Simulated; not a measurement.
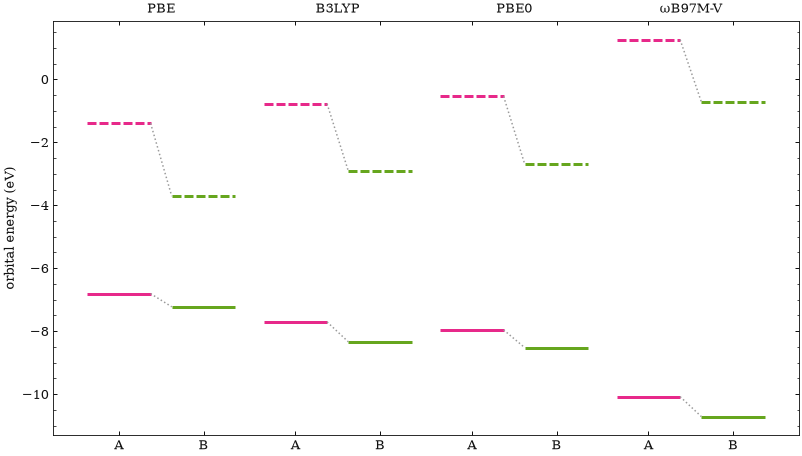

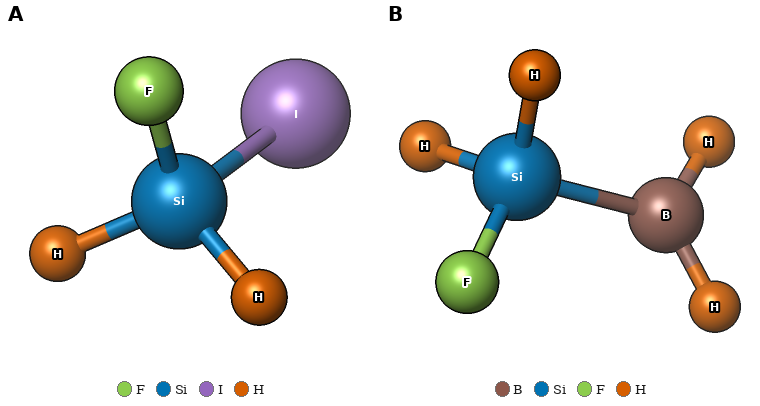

One change: A, SiH₂IF (SMILES F[SiH2]I), becomes B, BSiH₄F (SMILES B[SiH2]F). I on Si is replaced by BH₂. HOMO (solid) and LUMO (dashed) computed in def2-TZVPP at PBE0-D4/def2-TZVP geometries, both minima by their frequencies, gas phase. Empty levels above zero depend strongly on the basis.

Question: What does the change do to HOMO and LUMO?

Answer: PBE: the HOMO falls by 0.42 eV, the LUMO falls by 2.32 eV, and the separation goes from 5.41 to 3.51 eV. B3LYP: the HOMO falls by 0.63 eV, the LUMO falls by 2.13 eV, and the separation goes from 6.93 to 5.43 eV. PBE0: the HOMO falls by 0.57 eV, the LUMO falls by 2.16 eV, and the separation goes from 7.41 to 5.82 eV. ωB97M-V: the HOMO falls by 0.63 eV, the LUMO falls by 1.97 eV, and the separation goes from 11.34 to 10.00 eV.

Question: Do the functionals agree on the effect?

Answer: They agree on the direction for both levels; the HOMO shift lies between −0.63 and −0.42 eV and the LUMO shift between −2.32 and −1.97 eV, while the separations themselves differ by up to 6.5 eV between functionals.

Known limits of this run: core potentials past krypton; spin-orbit coupling is left out, and with I it can shift these values.
